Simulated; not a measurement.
# Run report: Cu₂O, single-point calculation

- system: Cu₂O (Fm-3m, 3 atoms in the cell)
- method: DFT, PBE, plane waves, PAW, no spin polarisation

The structure was built on a prototype by a generator. The geometry comes from this level: r2SCAN. It belongs to a series of runs on one base structure; here: scf.mixing.beta = 0.05.

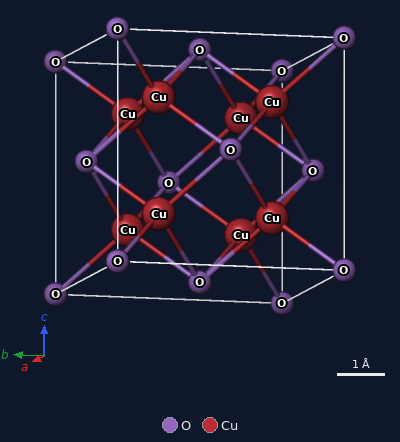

The input geometry (ball-and-stick view of the cell 4 times as large as that of the calculation, set on its symmetry axes, seen at an oblique angle). An atom can appear more than once, as a periodic image.

**Input file**
```yaml
crystal:
  lattice:
    - [0.0, 2.5462829299, 2.5462829299]
    - [2.5462829299, 0.0, 2.5462829299]
    - [2.5462829299, 2.5462829299, 0.0]
  atoms:
    - { symbol: O, position: [0.0, 0.0, 0.0] }
    - { symbol: Cu, position: [0.25, 0.25, 0.25] }
    - { symbol: Cu, position: [0.75, 0.75, 0.75] }
kpoints:
  mp_grid: { grid: [6, 6, 6] }
hamiltonian:
  xc: pbe
scf:
  occupations: { method: fermi_dirac, width: 0.02 }
  n_extra_bands: 4
  mixing: { beta: 0.05 }
  max_iter: 69
output:
  forces: true
  stress: true
  eigenvalues: true
```

Run as:
```bash
dft run input.yaml --threads 4 --pin off --max-ram 3686MiB --backend cpu --events-out ev --progress --plain --runs-dir out
```

**Log**
```
scf.n_extra_bands = 4 over 22 filled bands (N_el = 44.0): the run solves 26 bands
Engine: dft, aarch64-unknown-linux-gnu
Pseudopotentials: kind: paw
Pseudopotential: O, paw, valence charge 6, recommended cutoff 420 eV (normal), O.paw
Pseudopotential: Cu, paw, valence charge 19, recommended cutoff 420 eV (normal), Cu.paw
Functional definition: PBE
  parameter kappa = 0.804
  parameter beta = 0.06672455060314922
  exchange = pbe_x(kappa = kappa, mu = beta*pi^2/3)
  correlation = pbe_c(beta = beta)
Crystal: 3 atoms, lattice volume = 33.018 Å³
Basis set: ecut = 420 eV, 645 PW (Γ), exchange–correlation on 50×50×50 points (8 copies of the dense FFT grid, shifted against one another)
Bands: 26, of which v1, the nominal top of the filled ones, is band 22 counted from 1 (21 counted from 0)
Symmetry: 48 space group operations
Space group: Fm-3m (ITA 225), of the structure as read, at distance tolerance 3.2e-5 Å
k-points: 16 of 216
Non-local potential: O, projectors of the file, l = 0: 2, l = 1: 2, l = 2: 1
Non-local potential: Cu, projectors of the file, l = 0: 3, l = 1: 2, l = 2: 3, l = 3: 1
PAW form: soft (Blöchl's): semilocal exchange-correlation on the pseudo side does not see the compensation charge
PAW one-centre angular grid: O, 110 points (default); XC on 64 Gauss nodes
PAW one-centre angular grid: Cu, 590 points (default); XC on 64 Gauss nodes
Initial density: superposition of atomic densities (neutral atoms: chi_scale 0, normalization atom), corrected by the library's trained network
Initial wavefunctions: pseudopotential atomic-orbital guess
Functional: x = pbe(κ = 0.804, μ = 0.2195149727645171), c = pbe(β = 0.06672455060314922)
SCF iter   1: F=—  HF=-13814.859164 eV  |F-HF|=—  |Δ(HF+E_count)|=         —  Δρ=1.17e-2  dr2=2.88e-2  ethr=1.77e-3  ⟨swp⟩=4.9  Hψ=1487  notcnv=0
preconditioner: auto → LDOS  [metal: Δε(μ)=0.018 eV  Ē_g=9.199 eV  σ=0.020 eV  W_gap=0.22  n_scr=14 (ndim 8)  ℏωp=34.2 eV  f_vac=0.025  D(μ)=3.82/eV (n_scr^D=58)  β=0.05 kept]
SCF iter   2: F=—  HF=-13814.858719 eV  |F-HF|=—  |Δ(HF+E_count)|=   4.44e-4  Δρ=1.08e-2  dr2=2.57e-2  ethr=6.54e-5  ⟨swp⟩=1.6  Hψ=561  notcnv=0
SCF iter   3: F=—  HF=-13814.857084 eV  |F-HF|=—  |Δ(HF+E_count)|=   1.63e-3  Δρ=6.58e-3  dr2=1.30e-2  ethr=5.84e-5  ⟨swp⟩=2.1  Hψ=522  notcnv=0
SCF iter   4: F=—  HF=-13814.856825 eV  |F-HF|=—  |Δ(HF+E_count)|=   2.59e-4  Δρ=5.65e-3  dr2=9.98e-3  ethr=2.95e-5  ⟨swp⟩=1.6  Hψ=428  notcnv=0
SCF iter   5: F=—  HF=-13814.855745 eV  |F-HF|=—  |Δ(HF+E_count)|=   1.08e-3  Δρ=3.40e-3  dr2=4.16e-3  ethr=2.27e-5  ⟨swp⟩=1.8  Hψ=445  notcnv=0
SCF iter   6: F=—  HF=-13814.855069 eV  |F-HF|=—  |Δ(HF+E_count)|=   6.76e-4  Δρ=2.83e-4  dr2=2.39e-5  ethr=9.44e-6  ⟨swp⟩=2.0  Hψ=567  notcnv=0
SCF iter   7: F=—  HF=-13814.855132 eV  |F-HF|=—  |Δ(HF+E_count)|=   6.30e-5  Δρ=3.66e-5  dr2=1.87e-7  ethr=5.44e-8  ⟨swp⟩=2.1  Hψ=585  notcnv=0
SCF iter   8: F=-13814.855132 eV  HF=-13814.855132 eV  |F-HF|=6.87e-9  |Δ(HF+E_count)|=   2.73e-7  Δρ=6.06e-6  dr2=7.99e-9  ethr=2.27e-10  ⟨swp⟩=5.1  Hψ=1768  notcnv=0
SCF 1 converged in 8 iterations: F = -13814.855132 eV  dr2 = 7.99e-9
  greatest PAW one-centre occupation: 1.000 electrons in one spin orbital (limit 2), on the Cu atom at site 2 (counted from 0), in its partial waves of l = 0
SCF converged after 8 iterations
Free energy (F): -13814.855132 eV
Harris-Foulkes:  -13814.855132 eV  (|F-HF|=6.87e-9)
Internal energy: -13814.850584 eV  (E = F + TS)
E sigma→0 (E₀):  -13814.852858 eV
Entropy (-TS):   -0.004548 eV (-1.516 meV/atom)
Fermi energy:    13.352842 eV
--- Per-component energies (eV) ---
  E_band       = -784.026826
  E_kinetic    = 773.862103
  E_local      = -9181.497509  (includes V_loc(G=0)·N_el)
  E_nonlocal   = 856.552520
  E_hartree    = 4034.195341
  E_xc         = -248.711767
  E_vxc        = -319.771873  (∫ρ·V_xc dr)
  E_paw        = -3506.519759  (= ΣΔE_a)
  E_vpaw       = -981.559772  (= ΣTr[D̂ρ^β])
  E_aug_tail   = 0.003024  (compensation charges beyond the density's cutoff)
  E_ewald      = -6542.734537
  E_smearing   = -0.004548  (= −TS)
  E_closure    = -0.000000  (closes the sum)
  Σ components = -13814.855132   (vs F -13814.855132, Δ=0.00e0)
--- Forces (eV/Å), atoms counted from 1 ---
  atom   1  O     -0.00000000     0.00000000    -0.00000000
  atom   2  Cu    -0.00000000     0.00000000    -0.00000000
  atom   3  Cu     0.00000000     0.00000000    -0.00000000
  max |Σ_I F_I| component: 5.78e-18 eV/Å
--- Stress (GPa, compression-positive) ---
        5.921129       0.000000       0.000000
       -0.000000       5.921129      -0.000000
       -0.000000       0.000000       5.921129
  P = ⅓ Tr σ = 5.9211 GPa (59.211 kbar)
--- Band table (eV; the first three rows and the last of 16) ---
  k-point 0: bands = ["-98.0276", "-98.0124", "-55.4621", "-55.4621", "-55.4621", "-55.4121", "-55.4121", "-55.4121", "-5.8228", "7.8857", "7.8857", "7.8857", "9.9951", "10.3889", "10.3889", "12.4624", "12.4624", "12.4624", "12.9811", "12.9811", "13.2909", "13.2909", "13.2909", "21.2271", "21.2271", "21.2271"]
  k-point 1: bands = ["-98.0265", "-98.0134", "-55.4591", "-55.4588", "-55.4588", "-55.4158", "-55.4155", "-55.4155", "-5.7307", "7.2468", "7.9550", "7.9550", "10.5117", "10.5117", "11.0718", "12.1257", "12.3077", "12.3077", "12.7227", "12.7227", "13.2765", "13.3051", "13.3051", "19.7188", "21.6852", "21.6852"]
  k-point 2: bands = ["-98.0237", "-98.0162", "-55.4506", "-55.4498", "-55.4498", "-55.4256", "-55.4248", "-55.4248", "-5.5418", "6.6162", "8.0991", "8.0991", "10.8759", "10.8759", "11.6135", "11.9662", "11.9662", "12.1558", "12.1558", "12.2275", "13.3494", "13.3494", "13.4796", "17.8665", "22.2997", "22.2997"]
  k-point 15: bands = ["-98.0212", "-98.0187", "-55.4727", "-55.4696", "-55.4529", "-55.4224", "-55.4060", "-55.4036", "-5.3314", "6.7534", "7.7378", "8.2798", "10.4843", "10.8607", "10.9046", "11.8052", "11.8789", "11.9379", "12.0687", "12.3723", "12.8399", "12.9334", "16.9235", "18.7209", "19.0230", "19.8710"]
```

**Key numbers**

```json
{"quantity": "outcome", "value": "converged"}
{"quantity": "space group (tolerance 0.01 Å)", "value": "Fm-3m (225)"}
{"quantity": "electrons treated", "value": "44"}
{"quantity": "free energy", "value": "−13814.8551 eV"}
{"quantity": "Fermi energy", "value": "13.353 eV"}
{"quantity": "band gap", "value": "none (metallic)"}
{"quantity": "pressure", "value": "5.92 GPa"}
{"quantity": "largest force (length of the vector)", "value": "under 0.001 eV/Å"}
{"quantity": "hardware", "value": "4 threads of Arm Neoverse V1, 112 GiB of memory available, shared host"}
{"quantity": "peak memory", "value": "0.3 GiB"}
```

**Notes**

Settings chosen away from the usual ones: scf.mixing.beta = 0.05. The run has no spin polarisation, so a magnetic state may lie lower. The cell is under a pressure of 5.9 GPa at this level, so it is not at its equilibrium volume.

The run behind this (3 atoms in its input) took 0.49 s of wall time on 4 threads of Arm Neoverse V1. The machine was shared, and the program was a development build.
